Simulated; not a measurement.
# TiSe3: a trial structure relaxed, part 2 of 3

Where does TiSe3 go from the start given, TiAl3 (D0_22) type (I4/mmm, No. 139)?

DFT PBE, scalar-relativistic, plane waves, PAW. Earlier steps stand in the parts before.

## (3) Rough relaxation on the coarse mesh

input.yaml

```yaml
crystal:
  lattice:
    - [-2.1857141634, 2.1857141634, 4.8823744949]
    - [2.1857141634, -2.1857141634, 4.8823744949]
    - [2.1857141634, 2.1857141634, -4.8823744949]
  atoms:
    - { symbol: Ti, position: [0.0, 0.0, 0.0], spin: 1.17 }
    - { symbol: Se, position: [0.5, 0.5, 0.0] }
    - { symbol: Se, position: [0.25, 0.75, 0.5] }
    - { symbol: Se, position: [0.75, 0.25, 0.5] }
basis:
  ecutwfc: 420
kpoints:
  mp_grid: { grid: [6, 6, 6] }
hamiltonian:
  xc: pbe
scf:
  occupations: { method: gaussian, width: 0.1 }
  lower_state_search: "off"
output:
  forces: true
  stress: true
  eigenvalues: true
  populations: true
magnetization:
  spin_polarized: true
relax:
  adjacent_minimum: "off"
  f_tol: 0.04
  max_steps: 70
  cell: { stress_tol: 0.4 }
```

Launch:

```console
dft run input.yaml --threads 1 --pin off --max-ram 2560MiB --backend cpu --events-out ev --progress --plain --runs-dir out
```

Log:

```text
Warning: RAYON_NUM_THREADS=1 ignored (pool sized by the plan → 1); use --threads N
Engine: dft, aarch64-unknown-linux-gnu
Pseudopotentials: kind: paw
Pseudopotential: Ti, paw, valence charge 12, recommended cutoff 420 eV (normal), Ti.paw
Pseudopotential: Se, paw, valence charge 16, recommended cutoff 420 eV (normal), Se.paw
Functional definition: PBE
  parameter kappa = 0.804
  parameter beta = 0.06672455060314922
  exchange = pbe_x(kappa = kappa, mu = beta*pi^2/3)
  correlation = pbe_c(beta = beta)
Crystal: 4 atoms, lattice volume = 93.299 Å³
Basis set: ecut = 420 eV, 1865 PW (Γ), exchange–correlation on 80×80×80 points (8 copies of the dense FFT grid, shifted against one another)
Bands: 37, of which v1, the nominal top of the filled ones, is band 30 counted from 1 (29 counted from 0)
Symmetry: 16 space group operations
Space group: I4/mmm (ITA 139), of the structure as read, at distance tolerance 4.5e-5 Å
Magnetic group: BNS 139.531 (UNI 1191), of the structure as read, at distance tolerance 4.5e-5 Å
k-points: 30 of 216
Non-local potential: Ti, projectors of the file, l = 0: 3, l = 1: 2, l = 2: 3, l = 3: 1
Non-local potential: Se, projectors of the file, l = 0: 2, l = 1: 2, l = 2: 3, l = 3: 1
PAW form: soft (Blöchl's): semilocal exchange-correlation on the pseudo side does not see the compensation charge
PAW one-centre angular grid: Ti, 590 points (default); XC on 64 Gauss nodes
PAW one-centre angular grid: Se, 590 points (default); XC on 64 Gauss nodes
Initial density: superposition of atomic densities (chi_scale 0.1, normalization cell, long waves kept (reshape's long-wave potential 0.01 eV rms))
Starting moments: Σ|m| = 1.17 μB on 1 of 4 sites
Initial wavefunctions: pseudopotential atomic-orbital guess
Functional: x = pbe(κ = 0.804, μ = 0.2195149727645171), c = pbe(β = 0.06672455060314922)
SCF iter   1: F=—  HF=-18910.222449 eV  |F-HF|=—  |Δ(HF+E_count)|=         —  Δρ=1.24e-1 (↑1.24e-1 ↓6.88e-2)  dr2=7.36e1  dr2_m=7.42e-1  M=2.071 μB ∫|m|=2.506 μB  β_m=1.00  ethr=3.10e-3  ⟨swp⟩=5.9  Hψ=7288  notcnv=0
preconditioner: auto → Kerker (q_TF=auto, 2.535 Å⁻¹)  [metal: Δε(μ)=0.034 eV  Ē_g=6.158 eV  σ=0.100 eV  W_gap=0.19  n_scr=30 (ndim 8)  ℏωp=18.0 eV  f_vac=0.000  D(μ)=4.21/eV (n_scr^D=32)]
spin=Collinear: Kerker preconditioning applied to the charge; magnetization (m = ρ↑ − ρ↓) channel mixes plain (no charge-response kernel on spin).
SCF iter   2: F=—  HF=-18908.528379 eV  |F-HF|=—  |Δ(HF+E_count)|=    1.69e0  Δρ=1.01e-1 (↑1.01e-1 ↓2.11e-2)  dr2=1.83e1  dr2_m=1.84e0  M=0.062 μB ∫|m|=0.473 μB  β_m=0.30  ethr=3.10e-3  ⟨swp⟩=3.4  Hψ=5222  notcnv=0  defer=64
SCF iter   3: F=—  HF=-18906.655079 eV  |F-HF|=—  |Δ(HF+E_count)|=    1.87e0  Δρ=4.81e-2 (↑4.81e-2 ↓1.12e-2)  dr2=3.79e0  dr2_m=4.07e-1  M=0.513 μB ∫|m|=0.952 μB  β_m=0.30  ethr=3.10e-3  ⟨swp⟩=3.1  Hψ=4592  notcnv=0  defer=76
SCF iter   4: F=—  HF=-18913.011094 eV  |F-HF|=—  |Δ(HF+E_count)|=    6.36e0  Δρ=1.68e-1 (↑1.68e-1 ↓1.18e-1)  dr2=1.38e2  dr2_m=5.73e-1  M=1.717 μB ∫|m|=2.191 μB  β_m=1.00  ethr=3.10e-3  ⟨swp⟩=3.6  Hψ=5396  notcnv=0  defer=64
SCF iter   5: F=—  HF=-18906.485624 eV  |F-HF|=—  |Δ(HF+E_count)|=    6.53e0  Δρ=4.65e-2 (↑4.65e-2 ↓7.10e-3)  dr2=3.38e0  dr2_m=5.01e-1  M=0.544 μB ∫|m|=0.993 μB  β_m=0.30  ethr=3.10e-3  ⟨swp⟩=3.1  Hψ=5180  notcnv=0  defer=60
SCF iter   6: F=—  HF=-18906.334859 eV  |F-HF|=—  |Δ(HF+E_count)|=   1.51e-1  Δρ=2.38e-2 (↑2.38e-2 ↓3.43e-3)  dr2=9.09e-1  dr2_m=1.28e-1  M=0.746 μB ∫|m|=1.180 μB  β_m=0.30  ethr=3.10e-3  ⟨swp⟩=2.2  Hψ=2992  notcnv=0  defer=56
SCF iter   7: F=—  HF=-18906.313732 eV  |F-HF|=—  |Δ(HF+E_count)|=   2.11e-2  Δρ=1.65e-2 (↑1.65e-2 ↓2.67e-3)  dr2=5.17e-1  dr2_m=5.47e-2  M=0.772 μB ∫|m|=1.211 μB  β_m=1.00  ethr=1.52e-3  ⟨swp⟩=1.5  Hψ=2388  notcnv=0  defer=56
SCF iter   8: F=—  HF=-18906.292399 eV  |F-HF|=—  |Δ(HF+E_count)|=   2.13e-2  Δρ=4.63e-3 (↑3.61e-3 ↓4.63e-3)  dr2=2.18e-2  dr2_m=9.42e-3  M=0.882 μB ∫|m|=1.338 μB  β_m=1.00  ethr=8.61e-4  ⟨swp⟩=2.0  Hψ=2469  notcnv=0  defer=56
SCF iter   9: F=—  HF=-18906.305894 eV  |F-HF|=—  |Δ(HF+E_count)|=   1.35e-2  Δρ=4.72e-3 (↑4.72e-3 ↓3.52e-3)  dr2=8.55e-2  dr2_m=6.82e-4  M=0.874 μB ∫|m|=1.342 μB  β_m=0.30  ethr=3.63e-5  ⟨swp⟩=2.0  Hψ=3284  notcnv=0  defer=55
SCF iter  10: F=—  HF=-18906.310646 eV  |F-HF|=—  |Δ(HF+E_count)|=   4.75e-3  Δρ=5.70e-3 (↑5.70e-3 ↓3.82e-3)  dr2=1.35e-1  dr2_m=1.01e-3  M=0.855 μB ∫|m|=1.314 μB  β_m=0.30  ethr=3.63e-5  ⟨swp⟩=1.1  Hψ=2174  notcnv=0  defer=55
Mixer restart at iter 10: flushing history
spin-set hold released at iteration 10 (site moments contracting): the magnetisation degrees of freedom join the quasi-Newton model from the next iteration; the mixer history was flushed
SCF iter  11: F=—  HF=-18906.309747 eV  |F-HF|=—  |Δ(HF+E_count)|=   8.99e-4  Δρ=8.54e-3 (↑8.54e-3 ↓1.53e-3)  dr2=1.34e-1  dr2_m=1.73e-2  M=1.019 μB ∫|m|=1.500 μB  β_m=0.23  ethr=3.63e-5  ⟨swp⟩=2.0  Hψ=4321  notcnv=0  defer=55
SCF iter  12: F=—  HF=-18906.304574 eV  |F-HF|=—  |Δ(HF+E_count)|=   5.17e-3  Δρ=2.96e-3 (↑2.96e-3 ↓1.72e-3)  dr2=6.04e-3  dr2_m=3.70e-3  M=0.950 μB ∫|m|=1.430 μB  β_m=0.03  ethr=3.63e-5  ⟨swp⟩=2.0  Hψ=2695  notcnv=0  defer=54
SCF iter  13: F=—  HF=-18906.305242 eV  |F-HF|=—  |Δ(HF+E_count)|=   6.69e-4  Δρ=2.24e-3 (↑2.24e-3 ↓1.80e-3)  dr2=4.04e-3  dr2_m=2.31e-3  M=0.940 μB ∫|m|=1.423 μB  β_m=0.10  ethr=1.01e-5  ⟨swp⟩=1.0  Hψ=2182  notcnv=0  defer=54
SCF iter  14: F=—  HF=-18906.307874 eV  |F-HF|=—  |Δ(HF+E_count)|=   2.63e-3  Δρ=1.53e-3 (↑1.53e-3 ↓1.37e-3)  dr2=2.30e-3  dr2_m=1.15e-3  M=0.949 μB ∫|m|=1.443 μB  β_m=0.25  ethr=6.73e-6  ⟨swp⟩=2.0  Hψ=2691  notcnv=0  defer=54
SCF iter  15: F=—  HF=-18906.310372 eV  |F-HF|=—  |Δ(HF+E_count)|=   2.50e-3  Δρ=4.11e-4 (↑4.11e-4 ↓1.87e-4)  dr2=1.82e-4  dr2_m=3.13e-5  M=0.974 μB ∫|m|=1.492 μB  β_m=0.41  ethr=3.83e-6  ⟨swp⟩=2.0  Hψ=4019  notcnv=0  defer=54
SCF iter  16: F=—  HF=-18906.310334 eV  |F-HF|=—  |Δ(HF+E_count)|=   3.82e-5  Δρ=2.92e-4 (↑2.92e-4 ↓1.45e-4)  dr2=1.36e-4  dr2_m=2.07e-5  M=0.976 μB ∫|m|=1.491 μB  β_m=0.71  ethr=3.03e-7  ⟨swp⟩=2.0  Hψ=3714  notcnv=0  defer=52
SCF iter  17: F=—  HF=-18906.310353 eV  |F-HF|=—  |Δ(HF+E_count)|=   1.84e-5  Δρ=1.03e-4 (↑1.03e-4 ↓6.12e-5)  dr2=2.48e-5  dr2_m=2.87e-6  M=0.977 μB ∫|m|=1.493 μB  β_m=0.82  ethr=2.27e-7  ⟨swp⟩=2.0  Hψ=2978  notcnv=0  defer=52
SCF iter  18: F=—  HF=-18906.310353 eV  |F-HF|=—  |Δ(HF+E_count)|=   6.48e-7  Δρ=8.07e-5 (↑8.07e-5 ↓3.12e-5)  dr2=5.66e-6  dr2_m=1.74e-6  M=0.977 μB ∫|m|=1.493 μB  β_m=0.91  ethr=4.13e-8  ⟨swp⟩=2.3  Hψ=3498  notcnv=0  defer=53
SCF iter  19: F=—  HF=-18906.310356 eV  |F-HF|=—  |Δ(HF+E_count)|=   2.66e-6  Δρ=2.52e-5 (↑2.52e-5 ↓1.25e-5)  dr2=2.25e-6  dr2_m=8.37e-8  M=0.977 μB ∫|m|=1.493 μB  β_m=0.82  ethr=9.43e-9  ⟨swp⟩=2.0  Hψ=3945  notcnv=0  defer=53
SCF iter  20: F=—  HF=-18906.310356 eV  |F-HF|=—  |Δ(HF+E_count)|=   1.71e-7  Δρ=1.49e-5 (↑1.49e-5 ↓5.90e-6)  dr2=1.93e-7  dr2_m=4.34e-8  M=0.977 μB ∫|m|=1.493 μB  β_m=0.81  ethr=3.75e-9  ⟨swp⟩=2.1  Hψ=3816  notcnv=0  defer=53
SCF iter  21: F=—  HF=-18906.310356 eV  |F-HF|=—  |Δ(HF+E_count)|=   2.11e-7  Δρ=1.03e-5 (↑1.03e-5 ↓4.51e-6)  dr2=3.28e-7  dr2_m=1.00e-8  M=0.976 μB ∫|m|=1.492 μB  β_m=0.81  ethr=1.67e-10  ⟨swp⟩=8.4  Hψ=8724  notcnv=0
SCF iter  22: F=-18906.310356 eV  HF=-18906.310356 eV  |F-HF|=5.55e-9  |Δ(HF+E_count)|=   3.12e-8  Δρ=2.39e-6 (↑2.39e-6 ↓8.40e-7)  dr2=1.10e-8  dr2_m=1.17e-9  M=0.976 μB ∫|m|=1.492 μB  ethr=1.67e-10  ⟨swp⟩=2.0  Hψ=7170  notcnv=0
SCF 1 converged in 22 iterations: F = -18906.310356 eV  dr2 = 1.10e-8
relax step   1: F+E_penalty+E_count = -18906.31035595 eV  Δ(F+E_penalty+E_count) = +0.000e0 eV  max|allowed force component| = 8.674e-19 eV/Å  Δτ_max = 0.0000 Å  P = -10.266 GPa  Ω = 93.299 Å³  (22 SCF iters, dr2 threshold 1.00e-7 eV, accepted)
[... from here on, the SCF cycles and remarks between the steps are left out ...]
relax step   2: F+E_penalty+E_count = -18906.88897439 eV  Δ(F+E_penalty+E_count) = -5.786e-1 eV  max|allowed force component| = 3.469e-18 eV/Å  Δτ_max = 0.0000 Å  P = -4.342 GPa  Ω = 81.670 Å³  energy of the carried Pulay correction = +8.289e-4 eV  (13 SCF iters, dr2 threshold 4.00e-7 eV, accepted)
relax step   3: F+E_penalty+E_count = -18906.94918580 eV  Δ(F+E_penalty+E_count) = -6.021e-2 eV  max|allowed force component| = 7.806e-18 eV/Å  Δτ_max = 0.0000 Å  P = +2.382 GPa  Ω = 74.821 Å³  energy of the carried Pulay correction = +1.369e-3 eV  (13 SCF iters, dr2 threshold 4.00e-7 eV, accepted)
relax step   4: F+E_penalty+E_count = -18906.96452201 eV  Δ(F+E_penalty+E_count) = -1.534e-2 eV  max|allowed force component| = 6.939e-18 eV/Å  Δτ_max = 0.0000 Å  P = -0.132 GPa  Ω = 77.112 Å³  energy of the carried Pulay correction = +1.182e-3 eV  (11 SCF iters, dr2 threshold 4.00e-7 eV, accepted)
relax step   5: F+E_penalty+E_count = -18906.96581822 eV  Δ(F+E_penalty+E_count) = -1.296e-3 eV  max|allowed force component| = 1.995e-17 eV/Å  Δτ_max = 0.0000 Å  P = +0.022 GPa  Ω = 77.062 Å³  energy of the carried Pulay correction = +1.185e-3 eV  (9 SCF iters, accepted)
relax step   6: F+E_penalty+E_count = -18906.99024436 eV  Δ(F+E_penalty+E_count) = -2.443e-2 eV  max|allowed force component| = 1.041e-17 eV/Å  Δτ_max = 0.0000 Å  P = +1.144 GPa  Ω = 77.328 Å³  energy of the carried Pulay correction = +1.148e-3 eV  (11 SCF iters, dr2 threshold 4.00e-7 eV, accepted)
relax step   7: F+E_penalty+E_count = -18907.06336439 eV  Δ(F+E_penalty+E_count) = -7.312e-2 eV  max|allowed force component| = 4.337e-18 eV/Å  Δτ_max = 0.0000 Å  P = +1.530 GPa  Ω = 78.264 Å³  energy of the carried Pulay correction = +1.059e-3 eV  (12 SCF iters, dr2 threshold 4.00e-7 eV, accepted)
relax step   8: F+E_penalty+E_count = -18907.19458000 eV  Δ(F+E_penalty+E_count) = -1.312e-1 eV  max|allowed force component| = 6.505e-18 eV/Å  Δτ_max = 0.0000 Å  P = +3.899 GPa  Ω = 77.503 Å³  energy of the carried Pulay correction = +1.102e-3 eV  (12 SCF iters, dr2 threshold 4.00e-7 eV, accepted)
relax step   9: F+E_penalty+E_count = -18907.31896325 eV  Δ(F+E_penalty+E_count) = -1.244e-1 eV  max|allowed force component| = 6.939e-18 eV/Å  Δτ_max = 0.0000 Å  P = +2.479 GPa  Ω = 79.953 Å³  energy of the carried Pulay correction = +8.951e-4 eV  (12 SCF iters, dr2 threshold 4.00e-7 eV, accepted)
relax step  10: F+E_penalty+E_count = -18907.38712746 eV  Δ(F+E_penalty+E_count) = -6.816e-2 eV  max|allowed force component| = 3.903e-18 eV/Å  Δτ_max = 0.0000 Å  P = +0.674 GPa  Ω = 83.046 Å³  energy of the carried Pulay correction = +6.448e-4 eV  (13 SCF iters, dr2 threshold 4.00e-7 eV, accepted)
relax step  11: F+E_penalty+E_count = -18907.24820873 eV  Δ(F+E_penalty+E_count) = +1.389e-1 eV  max|allowed force component| = 3.686e-18 eV/Å  Δτ_max = 0.0000 Å  P = +6.335 GPa  Ω = 80.866 Å³  energy of the carried Pulay correction = +7.927e-4 eV  (14 SCF iters, dr2 threshold 4.00e-7 eV, rejected (line search))
relax step  12: F+E_penalty+E_count = -18907.39530616 eV  Δ(F+E_penalty+E_count) = -8.179e-3 eV  max|allowed force component| = 3.469e-18 eV/Å  Δτ_max = 0.0000 Å  P = +0.005 GPa  Ω = 84.466 Å³  energy of the carried Pulay correction = +5.326e-4 eV  (15 SCF iters, accepted)
relax step  13: F+E_penalty+E_count = -18907.42760077 eV  Δ(F+E_penalty+E_count) = -3.229e-2 eV  max|allowed force component| = 3.469e-18 eV/Å  Δτ_max = 0.0000 Å  P = +0.599 GPa  Ω = 84.466 Å³  stress off target by 1.72e0 GPa  SCF on the basis re-selected at this cell (its energy is not comparable with the rows above)  (10 SCF iters)
relax step  14: F+E_penalty+E_count = -18907.44089186 eV  Δ(F+E_penalty+E_count) = -1.329e-2 eV  max|allowed force component| = 7.589e-19 eV/Å  Δτ_max = 0.0000 Å  P = +0.272 GPa  Ω = 85.977 Å³  energy of the carried Pulay correction = -1.052e-4 eV  (11 SCF iters, dr2 threshold 4.00e-7 eV, accepted)
relax step  15: F+E_penalty+E_count = -18907.44534734 eV  Δ(F+E_penalty+E_count) = -4.455e-3 eV  max|allowed force component| = 4.120e-18 eV/Å  Δτ_max = 0.0000 Å  P = +0.091 GPa  Ω = 87.330 Å³  energy of the carried Pulay correction = -1.972e-4 eV  (9 SCF iters, dr2 threshold 4.00e-7 eV, accepted)
relax step  16: F+E_penalty+E_count = -18907.44555498 eV  Δ(F+E_penalty+E_count) = -2.076e-4 eV  max|allowed force component| = 6.288e-18 eV/Å  Δτ_max = 0.0000 Å  P = +0.092 GPa  Ω = 87.330 Å³  stress off target by 1.47e-1 GPa  SCF on the basis re-selected at this cell (its energy is not comparable with the rows above)  (7 SCF iters)
basis re-selected at this cell: Δ(F+E_penalty+E_count) = -2.076e-4 eV, ΔP = +0.001 GPa vs the last step (what re-selecting the basis moved, of the pressure what is left beyond the Pulay correction that the steps carried, after the strain that the cell walked since its last selection, with what the two solves' SCF thresholds leave and, on support functions, any second-order correction that the steps lacked; it is no measure of the basis error at this ecutwfc). The dense FFT grid was sized anew with the basis: this SCF ran on 48×48×48 points, the steps before it on 45×45×45, so part of this shift can come from that change (see relax.cell in the input reference). This SCF's stress stands 1.47e-1 GPa from its target on what of the cell is left free (relax.cell.stress_tol is 4.00e-1 GPa) and its largest allowed force component is 6.29e-18 eV/Å (relax.f_tol is 4.00e-2 eV/Å): within both
SCF converged after 7 iterations
Magnetization: 0.8846 μB (30.4423 up, 29.5577 down)
Absolute magnetization: 1.5475 μB (∫|ρ↑−ρ↓|, with the PAW one-centre terms)
Spin contamination: 0.1587 ħ² per cell (⟨S²⟩ above its minimum at these occupations)
Per-site moments (μB) at R_I (Å): [(0.9795570213195599, 1.0894906990068085), (-0.0866541626578749, 1.0894906990068085), (-0.081230276886769, 1.0894906990068083), (-0.08123027688676905, 1.0894906990068083)]
Free energy (F): -18907.445555 eV
Harris-Foulkes:  -18907.445555 eV  (|F-HF|=2.22e-10)
Internal energy: -18907.426442 eV  (E = F + TS)
E sigma→0 (E₀):  -18907.435999 eV
Entropy (-TS):   -0.019113 eV (-4.778 meV/atom)
Fermi energy:    10.326125 eV
--- Per-component energies (eV) ---
  E_band       = -1270.757728
  E_kinetic    = 624.410851
  E_local      = -7796.918536  (includes V_loc(G=0)·N_el)
  E_nonlocal   = -1773.930390
  E_hartree    = 3804.061484
  E_xc         = -408.923058
  E_vxc        = -414.956306  (∫ρ·V_xc dr)
  E_paw        = -6783.468213  (= ΣΔE_a)
  E_vpaw       = 482.514643  (= ΣTr[D̂ρ^β])
  E_aug_tail   = -0.001716  (compensation charges beyond the density's cutoff)
  E_ewald      = -6572.656863
  E_smearing   = -0.019113  (= −TS)
  E_closure    = 0.000000  (closes the sum)
  Σ components = -18907.445555   (vs F -18907.445555, Δ=0.00e0)
--- Forces (eV/Å), atoms counted from 1 ---
  atom   1  Ti    -0.00000000     0.00000000    -0.00000000
  atom   2  Se     0.00000000     0.00000000    -0.00000000
  atom   3  Se     0.00000000    -0.00000000     0.00000000
  atom   4  Se    -0.00000000     0.00000000    -0.00000000
  max |Σ_I F_I| component: 3.04e-18 eV/Å
--- Stress (GPa, compression-positive) ---
        0.063949       0.000000       0.000000
        0.000000       0.063949       0.000000
        0.000000       0.000000       0.146794
  P = ⅓ Tr σ = 0.0916 GPa (0.916 kbar)
--- Band table (eV; the first three rows and the last of 60) ---
  k-point 0 ↑: bands = ["-47.9890", "-37.9663", "-37.9431", "-37.9138", "-37.8876", "-37.8093", "-37.8093", "-37.7961", "-37.7961", "-37.7775", "-37.7488", "-37.5372", "-37.5252", "-37.5001", "-37.5001", "-37.4966", "-24.3125", "-24.2064", "-24.2064", "-5.5137", "-3.2482", "0.7136", "4.5266", "5.7907", "5.7907", "8.3130", "8.3130", "8.6130", "9.6136", "10.0470", "10.2324", "10.2324", "10.2625", "11.2875", "12.5924", "13.9325", "13.9325"]
[... 3 lines left out ...]
--- Relaxed structure (14 steps of the walk, 13 accepted, 2 SCFs on fresh bases) ---
  F+E_penalty+E_count = -18907.44555498 eV   max|allowed force component| = 6.288e-18 eV/Å   (the final SCF, on the basis selected at the relaxed cell)
  cell:  # Å, volume = 87.3302 Å³
    - [-1.8676030577148752, 1.8676030577148748, 6.259440843711462]
    - [1.8676030577148752, -1.8676030577148748, 6.259440843711462]
    - [1.8676030577148752, 1.8676030577148748, -6.259440843711462]
  atoms:
    - { symbol: Ti, position: [-4.3359480197137213e-35, 4.182929164144963e-35, 5.1629558690051375e-37] }
    - { symbol: Se, position: [0.5, 0.5, 9.234905392833916e-35] }
    - { symbol: Se, position: [0.25, 0.75, 0.49999999999999994] }
    - { symbol: Se, position: [0.75, 0.25, 0.5] }
--- Löwdin populations: 4 sites ---
  site symbol       q [e]    m [muB]
     0     Ti     11.1992     1.2547
     1     Se     16.4434    -0.1470
     2     Se     16.0786    -0.1174
     3     Se     16.0786    -0.1174
  spilling = 0.003337 (of n_electrons = 60.000000)
```

It took 5.5 min on 1 thread of Arm Neoverse V1, shared host; peak memory 0.54 GiB.

Relaxation path:

```
step  E - E(step 1) (eV/cell)  largest force component (eV/Å)  pressure (GPa)  volume (Å³)
   1                   0.0000                          0.0000          -10.27        93.30
   2                  -0.5786                          0.0000           -4.34        81.67
   3                  -0.6388                          0.0000            2.38        74.82
   4                  -0.6542                          0.0000           -0.13        77.11
   5                  -0.6555                          0.0000            0.02        77.06
   6                  -0.6799                          0.0000            1.14        77.33
   7                  -0.7530                          0.0000            1.53        78.26
   8                  -0.8842                          0.0000            3.90        77.50
   9                  -1.0086                          0.0000            2.48        79.95
  10                  -1.0768                          0.0000            0.67        83.05
  11                  -0.9379                          0.0000            6.34        80.87
  12                  -1.0849                          0.0000            0.01        84.47
  13                  -1.1172                          0.0000            0.60        84.47
  14                  -1.1305                          0.0000            0.27        85.98
  15                  -1.1350                          0.0000            0.09        87.33
  16                  -1.1352                          0.0000            0.09        87.33
```

Step 1 is the start. Steps 13, 16 each repeat the geometry before them on a plane-wave basis chosen anew, so the energy can jump there without any move. Step 11 was tried and not accepted.

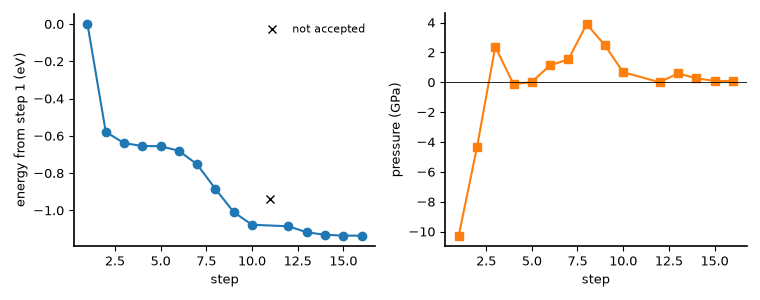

Energy and pressure along the relaxation.

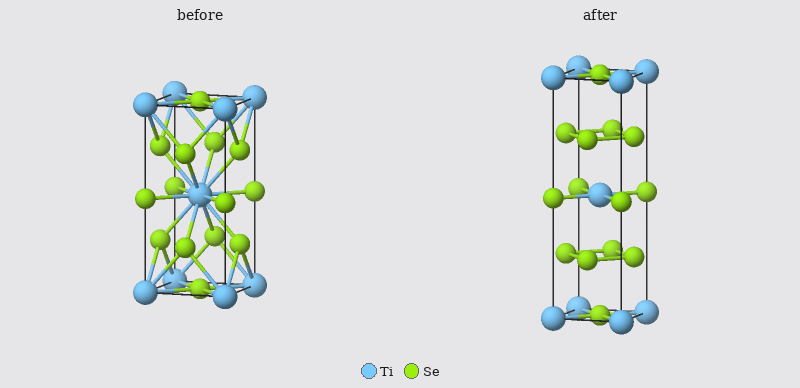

The structure before (left) and after (right) the relaxation, drawn at the same scale.

Lengths and angles in the start's conventional setting:

|  | before | after | change |
| --- | --- | --- | --- |
| a (Å) | 4.371 | 3.735 | -14.6 % |
| b (Å) | 4.371 | 3.735 | -14.6 % |
| c (Å) | 9.765 | 12.519 | +28.2 % |
| volume (Å³/atom) | 23.32 | 21.83 | -6.4 % |
| shortest distance (Å) | 3.091 | 2.641 | -14.6 % |
| space group (0.01 Å) | I4/mmm | I4/mmm | same |

Forces and stress were held to the start's 16 operations: a distortion of lower symmetry was not tested.

Per atom:

```csv
atom,moment in the atom's sphere (μB),Löwdin electrons
Ti1,0.98,11.20
Se2,-0.09,16.44
Se3,-0.08,16.08
Se4,-0.08,16.08
```

The Löwdin counts miss 0.20 of the 60 electrons, which the atomic orbitals do not span, so they are no charges.

(Continued in part 3 of 3.)
